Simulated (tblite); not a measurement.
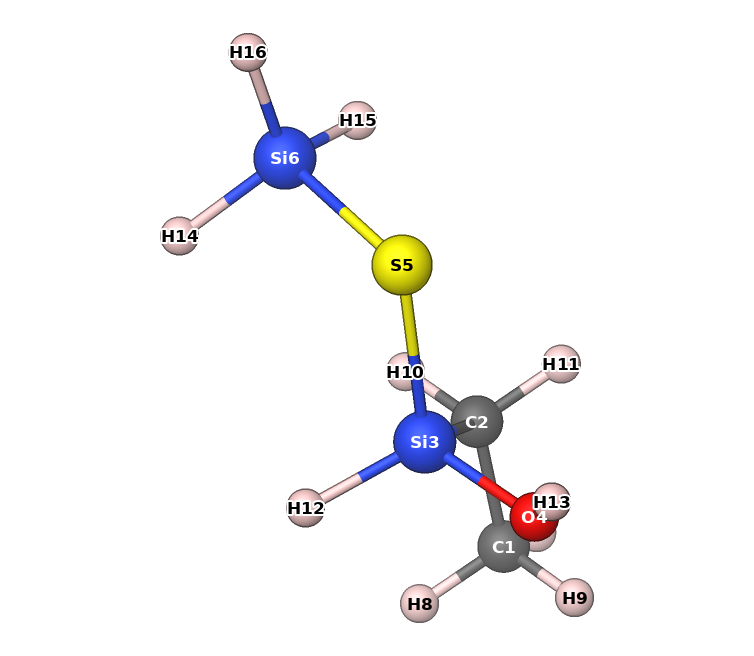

C2 lies behind Si3. The molecule seen a little off the Si3–C2 bond, Si3 in front. Atoms fade into the background with distance from the viewer. Computed geometry: GFN2-xTB optimisation. A GFN2-xTB frequency run at this geometry shows a minimum.

What is the torsion angle S5–Si3–C2–C1? The sign is positive where the front bond must turn clockwise to cover the back bond.

Answer. 175°, antiperiplanar (anti). The bonds about Si3–C2 are staggered.

Cost: the GFN2-xTB harmonic vibrations run behind this (16 atoms in its input) took 1.6 s on one thread of Intel Xeon at 2.5 GHz, with a peak memory of 0.18 GiB. The host was shared, so the time is rough.
